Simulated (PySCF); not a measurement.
## NMR shielding calculation of C₅H₂F₁₀

The run: NMR shielding calculation of C₅H₂F₁₀. Method and program: GIAO PBE0/pcSseg-1 NMR shielding, non-relativistic, gas phase (PySCF 2.14.0).

The geometry comes from this level: GFN2-xTB. Figures and captions count atoms from 1; the log counts them from 0 in places.

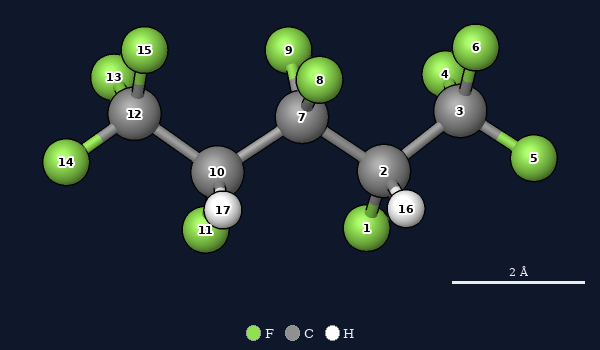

**Figure 1.** The structure as given in the input (ball-and-stick view, seen at a tilt; atoms are numbered from 1 in the order of the input).

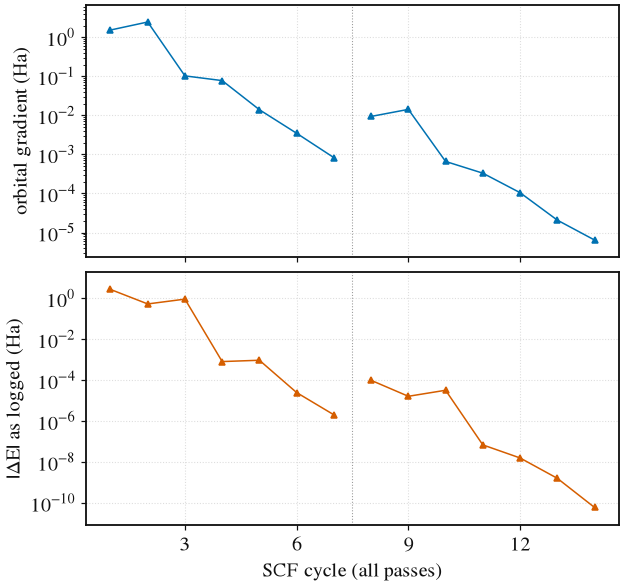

**Figure 2.** Convergence of the self-consistent field: orbital gradient and size of the energy change against the SCF cycle. The dotted line marks the change from a coarse to the final integration grid. The first 7 cycles use a coarse grid, the final grid takes over at cycle 8, and the field converges after 14 cycles in all.

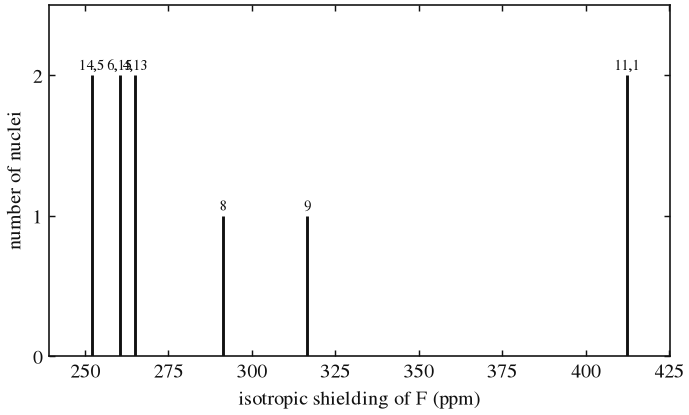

**Figure 3.** Isotropic shieldings of the fluorine nuclei in this fixed geometry, labelled by atom number; shielding grows to the right, so chemical shift grows to the left. The least shielded is F14 (252.0 ppm), the most shielded F1 (412.5 ppm).

The input and output of the run follow.

### The input
```
{"job": {"xc": "PBE0", "basis": "pcSseg-1", "kind": "nmr", "pop": false}, "charge": 0, "multiplicity": 1}
F      1.394664    -1.233881     0.925418
C      1.346544    -0.019638     0.327199
C      2.506931     0.048516    -0.697348
F      2.513870    -0.983068    -1.527324
F      3.674138     0.057176    -0.050319
F      2.450085     1.166182    -1.419449
C     -0.024421     0.243552    -0.345489
F     -0.088634     1.574971    -0.599365
F     -0.104991    -0.372228    -1.536080
C     -1.244051    -0.102661     0.545367
F     -1.111454    -1.311652     1.141528
C     -2.561178    -0.120314    -0.270643
F     -2.639094    -1.158281    -1.088906
F     -3.601641    -0.181494     0.562925
F     -2.699902     0.991300    -0.990961
H      1.516594     0.750925     1.093859
H     -1.334457     0.662626     1.330601
```

The first line tells a small driver script what to run in PySCF; the rest is the geometry in Å.

Launch command:
```bash
OMP_NUM_THREADS=1 python <driver script> task.json out
```

### What the program printed
```
coarse grid: 17536 points
cycle   1  E = -1188.3724894416  dE =  2.751e+00  |g| = 1.539e+00  |ddm| = 3.702e+00
cycle   2  E = -1187.8359338832  dE =  5.366e-01  |g| = 2.471e+00  |ddm| = 2.163e+00
cycle   3  E = -1188.7599458821  dE = -9.240e-01  |g| = 1.030e-01  |ddm| = 1.420e+00
cycle   4  E = -1188.7607621694  dE = -8.163e-04  |g| = 7.797e-02  |ddm| = 9.978e-02
cycle   5  E = -1188.7617086666  dE = -9.465e-04  |g| = 1.400e-02  |ddm| = 5.054e-02
cycle   6  E = -1188.7617335506  dE = -2.488e-05  |g| = 3.486e-03  |ddm| = 9.504e-03
cycle   7  E = -1188.7617355856  dE = -2.035e-06  |g| = 8.291e-04  |ddm| = 2.950e-03
final grid: 182824 points
cycle   8  E = -1188.9152413625  dE = -9.871e-05  |g| = 9.421e-03  |ddm| = 3.176e-02
cycle   9  E = -1188.9152250074  dE =  1.636e-05  |g| = 1.427e-02  |ddm| = 1.433e-02
cycle  10  E = -1188.9152572801  dE = -3.227e-05  |g| = 6.621e-04  |ddm| = 7.799e-03
cycle  11  E = -1188.9152573488  dE = -6.873e-08  |g| = 3.314e-04  |ddm| = 7.634e-04
cycle  12  E = -1188.9152573646  dE = -1.579e-08  |g| = 1.049e-04  |ddm| = 2.527e-04
cycle  13  E = -1188.9152573662  dE = -1.596e-09  |g| = 2.079e-05  |ddm| = 7.393e-05
cycle  14  E = -1188.9152573663  dE = -6.003e-11  |g| = 6.424e-06  |ddm| = 1.482e-05
converged SCF energy = -1188.9152573663

GIAO shielding tensors (ppm)
atom      isotropic    diamagn.    paramagn.     s11        s22        s33       span
  0 F      412.472     471.922     -59.450    392.289    399.154    445.972     53.683
  1 C       92.825     241.468    -148.644     74.371     86.302    117.802     43.430
  2 C       57.309     242.924    -185.615     49.711     57.544     64.671     14.961
  3 F      264.918     471.698    -206.780    191.904    268.787    334.063    142.160
  4 F      252.003     467.536    -215.533    174.859    236.599    344.552    169.693
  5 F      260.317     473.635    -213.318    187.151    262.951    330.848    143.697
  6 C       67.400     245.486    -178.086     57.191     65.516     79.491     22.300
  7 F      291.449     475.515    -184.065    199.330    308.307    366.711    167.382
  8 F      316.628     475.551    -158.923    242.956    329.973    376.956    134.001
  9 C       92.765     241.510    -148.746     74.342     86.291    117.661     43.318
 10 F      412.470     471.926     -59.456    392.221    399.126    446.063     53.841
 11 C       57.310     242.854    -185.544     49.712     57.556     64.661     14.949
 12 F      264.949     471.706    -206.757    191.948    268.793    334.105    142.157
 13 F      251.978     467.616    -215.638    174.822    236.594    344.519    169.697
 14 F      260.364     473.631    -213.267    187.172    262.961    330.960    143.788
 15 H       26.542      28.753      -2.211     25.163     26.260     28.204      3.041
 16 H       26.544      28.779      -2.235     25.160     26.270     28.200      3.040
```

### Results in brief

```json
{"quantity": "outcome", "value": "converged"}
{"quantity": "total energy", "value": "−1188.915257 hartree"}
{"quantity": "HOMO", "value": "−10.17 eV"}
{"quantity": "LUMO", "value": "0.11 eV"}
{"quantity": "dipole moment", "value": "2.71 D"}
{"quantity": "isotropic shielding, F", "value": "252.0 to 412.5 ppm"}
{"quantity": "isotropic shielding, C", "value": "57.3 to 92.8 ppm"}
{"quantity": "isotropic shielding, H", "value": "26.5 ppm"}
{"quantity": "hardware", "value": "1 CPU thread, shared host"}
{"quantity": "wall time", "value": "69 s"}
{"quantity": "peak memory", "value": "1.5 GiB"}
```

Hardware: one thread of Arm Neoverse V1. The machine was shared with other jobs.
